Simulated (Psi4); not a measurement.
# UTPSS/def2-SVPD run of C2H3S (SMILES C=[C]S)

What is the vertical doublet–quartet gap of C2H3S at UTPSS/def2-SVPD? 

The results are computed with Psi4 1.11.

2 further runs of the same task are left out: 2 set aside as unsound or not needed.

## (1) The structure to begin with

C2H3S: 6 atoms, total charge 0, spin state doublet. SMILES: `C=[C]S`. The coordinates come from a GFN2-xTB relaxation.

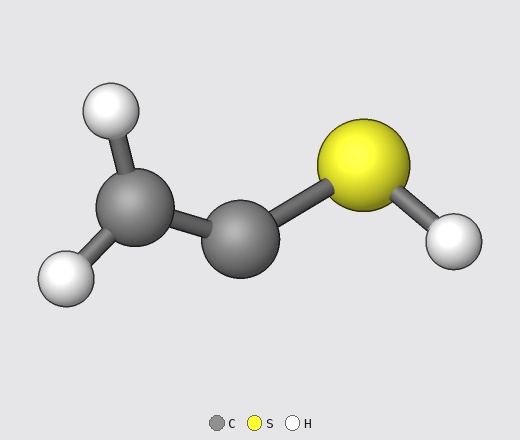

The structure, seen from a chosen angle (carbon grey, sulfur yellow, hydrogen white).

## (2) Energy and forces at UTPSS/def2-SVPD

Input file input.dat:

```
memory 1.6 GB

molecule {
  0 2
  C
  C 1 r2
  S 2 r3 1 a3
  H 1 r4 2 a4 3 d4
  H 1 r5 4 a5 2 d5
  H 3 r6 2 a6 1 d6

  r2 = 1.301204
  r3 = 1.691963
  a3 = 137.63409
  r4 = 1.079501
  a4 = 120.53846
  d4 = 170.51797
  r5 = 1.087917
  a5 = 115.01666
  d5 = -177.26205
  r6 = 1.342445
  a6 = 95.55273
  d6 = 140.13098
  units angstrom
  symmetry c1
  no_reorient
  no_com
}

set globals {
  basis                def2-SVPD
  reference            uks
  puream               true
  e_convergence        1e-09
  d_convergence        1e-08
  scf_type             pk
  dft_radial_points    99
  dft_spherical_points 590
  maxiter              200
}

energy_value, wavefunction = gradient("tpss", return_wfn=True)
oeprop(wavefunction, "DIPOLE", "QUADRUPOLE", "LOWDIN_CHARGES")
print_variables()
```

Started as:

```sh
$ psi4 -n 1 input.dat output.dat
```

output.dat:

```text
[...]
  Running in c1 symmetry.
[...]
  Nuclear repulsion =   85.843440213277873
[...]
  Multiplicity = 2
[...]
  Nalpha       = 16
  Nbeta        = 15
[...]
    Number of basis functions: 91
[...]
   @UKS iter   1:  -475.60175366907521    9.31557e-02   8.54660e-03 DIIS/ADIIS
[...]
   @UKS iter  15:  -475.97453392481106   -1.69962e-11   9.58928e-09 DIIS
[...]
   @S^2 Observed:                7.571426782E-01
[...]
    Orbital Energies [Eh]
    ---------------------
    Alpha Occupied:
       1A    -88.386676     2A    -10.041138     3A    -10.010773
       4A     -7.781160     5A     -5.767972     6A     -5.764656
       7A     -5.758530     8A     -0.765975     9A     -0.676054
      10A     -0.504472    11A     -0.432483    12A     -0.396982
      13A     -0.374532    14A     -0.300590    15A     -0.242740
      16A     -0.183128
    Alpha Virtual:
      17A     -0.038141    18A     -0.014989    19A      0.006166
      20A      0.034812    21A      0.049126    22A      0.057718
      23A      0.069832    24A      0.092823    25A      0.106175
[...]
  @UKS Final Energy:  -475.97453392481106
   => Energetics <=
    Nuclear Repulsion Energy =             85.8434402132778729
    One-Electron Energy =                -823.4801175183670239
    Two-Electron Energy =                 299.2729197828690531
    DFT Exchange-Correlation Energy =     -37.6107764025909646
    Empirical Dispersion Energy =           0.0000000000000000
    VV10 Nonlocal Energy =                  0.0000000000000000
    Total Energy =                       -475.9745339248110554
[...]
  -Total Gradient:
     Atom            X                  Y                   Z
    ------   -----------------  -----------------  -----------------
       1       -0.001508495694    -0.000193020769     0.023326774166
       2        0.001023524086    -0.005954448501    -0.020943216312
       3        0.004835948577     0.009816222357    -0.004782923626
       4        0.003351765015    -0.010899332278     0.006483584078
       5       -0.001802788859     0.008976495531     0.003424165491
       6       -0.005901580646    -0.001749349138    -0.007508707559
[...]
 Multipole Moments:
 ------------------------------------------------------------------------------------
     Multipole            Electronic (a.u.)      Nuclear  (a.u.)        Total (a.u.)
 ------------------------------------------------------------------------------------
 L = 1.  Multiply by 2.5417464519 to convert [e a0] to [Debye]
 Dipole X            :         -0.5735331            0.7978560            0.2243229
 Dipole Y            :         -1.3453924            1.3421596           -0.0032328
 Dipole Z            :          2.6614146           -2.6751939           -0.0137793
 Magnitude           :                                                    0.2247689
 L = 2.  Multiply by 1.3450342976 to convert [e a0^2] to [Debye ang]
 Quadrupole XX       :        -22.8004996            2.7659368          -20.0345628
 Quadrupole XY       :          0.8441132           -0.5818923            0.2622209
[...]
```

It took 1.7 min on 1 thread of Intel Xeon Platinum 8488C (Sapphire Rapids), shared host; peak memory 0.87 GiB.

## (3) The quartet: the energy at UTPSS/def2-SVPD

Input file run.py:

```python
import psi4

psi4.set_memory('1600 MB')
psi4.set_num_threads(1)
psi4.set_output_file('output.dat', False)

molecule = psi4.geometry("""
0 4
C
C 1 1.301204
S 2 1.691963 1 137.63409
H 1 1.079501 2 120.53846 3 170.51797
H 1 1.087917 4 115.01666 2 -177.26205
H 3 1.342445 2 95.55273 1 140.13098
symmetry c1
""")

psi4.set_options({
    'reference': 'uks',
    'puream': True,
    'e_convergence': 1e-09,
    'd_convergence': 1e-08,
    'scf_type': 'pk',
    'dft_radial_points': 99,
    'dft_spherical_points': 590,
    'maxiter': 200,
})

e, wfn = psi4.energy("tpss/def2-SVPD", return_wfn=True)
psi4.oeprop(wfn, "MAYER_INDICES", "MULLIKEN_CHARGES", "QUADRUPOLE")
print('E =', round(e, 9))
```

Started as:

```sh
$ python run.py
```

output.dat:

```text
[...]
  Running in c1 symmetry.
[...]
  Nuclear repulsion =   85.843440213277873
[...]
  Multiplicity = 4
[...]
  Nalpha       = 17
  Nbeta        = 14
[...]
    Number of basis functions: 91
[...]
   @UKS iter   1:  -475.26994840848465    4.24961e-01   9.91966e-03 ADIIS/DIIS
[...]
   @UKS iter  16:  -475.82033669814598   -9.09495e-13   4.40630e-09 DIIS
[...]
   @S^2 Observed:                3.760077969E+00
[...]
    Orbital Energies [Eh]
    ---------------------
    Alpha Occupied:
       1A    -88.397063     2A    -10.034510     3A    -10.019835
       4A     -7.789404     5A     -5.775499     6A     -5.772532
       7A     -5.768875     8A     -0.780998     9A     -0.696834
      10A     -0.514626    11A     -0.443137    12A     -0.406486
      13A     -0.385600    14A     -0.327059    15A     -0.273093
      16A     -0.194806    17A     -0.080682
    Alpha Virtual:
      18A     -0.024005    19A      0.000251    20A      0.029801
      21A      0.045362    22A      0.050677    23A      0.063592
      24A      0.086354    25A      0.099775    26A      0.111909
[...]
  @UKS Final Energy:  -475.82033669814598
   => Energetics <=
    Nuclear Repulsion Energy =             85.8434402132778729
    One-Electron Energy =                -823.1284318274904308
    Two-Electron Energy =                 299.1285353474158910
    DFT Exchange-Correlation Energy =     -37.6638804313492841
    Empirical Dispersion Energy =           0.0000000000000000
    VV10 Nonlocal Energy =                  0.0000000000000000
    Total Energy =                       -475.8203366981459794
[...]
 Multipole Moments:
 ------------------------------------------------------------------------------------
     Multipole            Electronic (a.u.)      Nuclear  (a.u.)        Total (a.u.)
 ------------------------------------------------------------------------------------
 L = 1.  Multiply by 2.5417464519 to convert [e a0] to [Debye]
 Dipole X            :         -0.6031843            0.7978560            0.1946717
 Dipole Y            :         -1.2852943            1.3421596            0.0568653
 Dipole Z            :          2.7099714           -2.6751939            0.0347774
 Magnitude           :                                                    0.2057674
 L = 2.  Multiply by 1.3450342976 to convert [e a0^2] to [Debye ang]
 Quadrupole XX       :        -23.0102407            2.7659368          -20.2443039
 Quadrupole XY       :          1.0226219           -0.5818923            0.4407296
[...]
  Mulliken Charges: (a.u.)
   Center  Symbol    Alpha    Beta     Spin     Total
       1     C     3.37695  2.42463  0.95232  0.19842
       2     C     3.80117  2.20559  1.59558 -0.00676
       3     S     8.35360  8.01912  0.33448 -0.37272
       4     H     0.49543  0.50610 -0.01068 -0.00153
       5     H     0.57400  0.52550  0.04851 -0.09950
       6     H     0.39885  0.31907  0.07979  0.28208
   Total alpha = 17.00000, Total beta = 14.00000, Total charge =  0.00000
  Mayer Bond Indices:
[...]
```

On the terminal:

```text
E = -475.820336698
```

Run time: 93 s. Hardware: 1 thread of Intel Xeon Platinum 8488C (Sapphire Rapids), shared host; peak memory 0.87 GiB.

## (4) Results

At UTPSS/def2-SVPD:

```
                                        quantity          value
                           doublet: total energy  -475.97453 Eh
                          doublet: dipole moment         0.57 D
     doublet: HOMO energy (highest over α and β)       -4.98 eV
      doublet: LUMO energy (lowest over α and β)       -3.02 eV
                                   doublet: ⟨S²⟩          0.757
               doublet: largest force on an atom     1.202 eV/Å
                           quartet: total energy  -475.82034 Eh
                          quartet: dipole moment         0.52 D
     quartet: HOMO energy (highest over α and β)       -2.20 eV
                                   quartet: ⟨S²⟩          3.760
vertical energy of the quartet above the doublet       4.196 eV
```

At this shape the quartet lies 4.20 eV (97 kcal/mol) above the doublet. The largest force (doublet) is 1.20 eV/Å: the shape isn't a stationary point for this species at this level.
